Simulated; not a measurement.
**C2H11NOSi2 (SMILES NC[SiH2]C(O)[SiH3]): density, localisation and related maps**

Input file:

```
crystal:
  periodic: [false, false, false]
  atoms:
    - { symbol: "N", position_ang: [2.0691, -0.7909, -1.6181] }
    - { symbol: C, position_ang: [2.1531, -0.2815, -0.2475] }
    - { symbol: Si, position_ang: [0.5269, -0.4364, 0.7214] }
    - { symbol: C, position_ang: [-0.7018, 0.6855, -0.053] }
    - { symbol: O, position_ang: [-0.9693, 0.4822, -1.4881] }
    - { symbol: Si, position_ang: [-2.2667, 0.3946, 1.0691] }
    - { symbol: H, position_ang: [1.8015, -1.7344, -1.6399] }
    - { symbol: H, position_ang: [1.2715, -0.2481, -2.0856] }
    - { symbol: H, position_ang: [2.9521, -0.8369, 0.2865] }
    - { symbol: H, position_ang: [2.4767, 0.7703, -0.2337] }
    - { symbol: H, position_ang: [0.1227, -1.8652, 0.7472] }
    - { symbol: H, position_ang: [0.8326, -0.0177, 2.1595] }
    - { symbol: H, position_ang: [-0.4965, 1.7389, 0.0625] }
    - { symbol: H, position_ang: [-1.7047, 1.1093, -1.737] }
    - { symbol: H, position_ang: [-3.3837, 1.211, 0.5771] }
    - { symbol: H, position_ang: [-2.7232, -0.9985, 1.0482] }
    - { symbol: H, position_ang: [-1.9795, 0.8172, 2.4716] }
basis:
  gaussian: { orbitals: "6-31G*" }
hamiltonian:
  xc: pbe0
  dispersion: d4
relax:
  f_tol: 0.015
  max_steps: 40
output:
  orbitals: {}
```

Launched as:

```sh
dft run input.yaml --threads 2 --pin off --max-ram 3072MiB --backend cpu --events-out ev --progress --plain --runs-dir out
```

The fields are those of the run's last geometry, not of the input's.

The calculation used RKS PBE0-D4/6-31G* in the program.

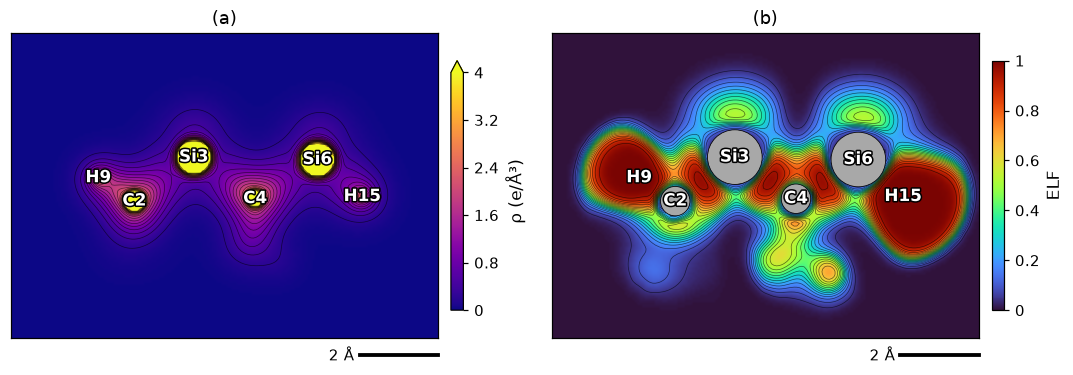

Figure 1. (a) electron density; (b) ELF on the plane of atoms Si3, C2 and H9. Grey discs cover the atomic cores in the ELF map.

### Describe what can be read from this map.

- The section cuts through C, Si and H sites.
- C–Si (1.90 Å): ρ at the midpoint is about 0.94 e/Å³; the ELF peaks at about 0.95 between the atoms, as expected for a covalent bond.
- C–H (1.10 Å): ρ is about 1.9 e/Å³ halfway; the ELF climbs to about 1 towards the hydrogen, as it does in any bond to H: a covalent bond by its length.
- Si–H (1.50 Å): ρ is about 0.76 e/Å³ halfway; the ELF climbs to about 1 towards the hydrogen.

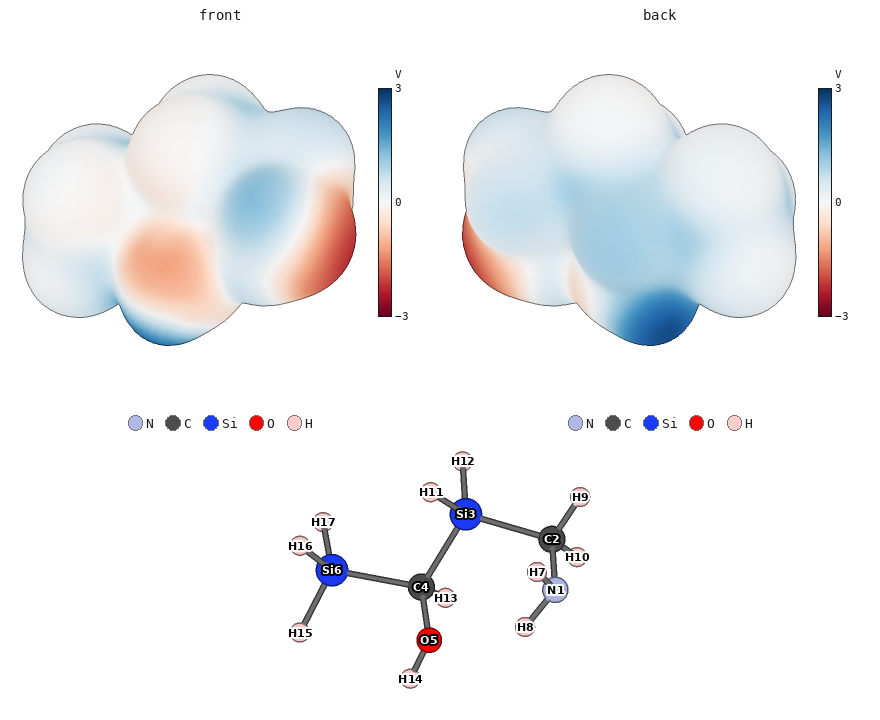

Figure 2. The electrostatic potential painted on the density surface at 0.002 e/bohr³, seen from the front and from behind; red is negative and blue positive. The bare structure is drawn below in the same view.

### Where is the surface potential most negative and most positive?

The most negative region (about −2.1 V) lies over N1, the most positive (about +2.5 V) over H14. N1 is a likely acceptor of a hydrogen bond.

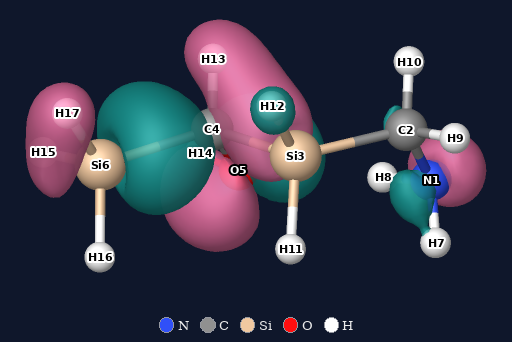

Figure 3. The HOMO−1 at ±0.1 Å⁻³ᐟ² (teal and pink are the two phases), seen from one side.

### What is the character of this orbital?

Its weight (Hirshfeld) is mainly on O5 (about 40 %), C4 (about 20 %) and Si6 (about 15 %). Its energy is −7.60 eV.

The PBE0-D4/6-31G* relaxation behind this (17 atoms in its input) took 40 s on 2 threads of Intel Xeon Platinum 8375C (Ice Lake), with a peak memory of 0.34 GiB. The host was shared, so the time is rough. The program was a development build.
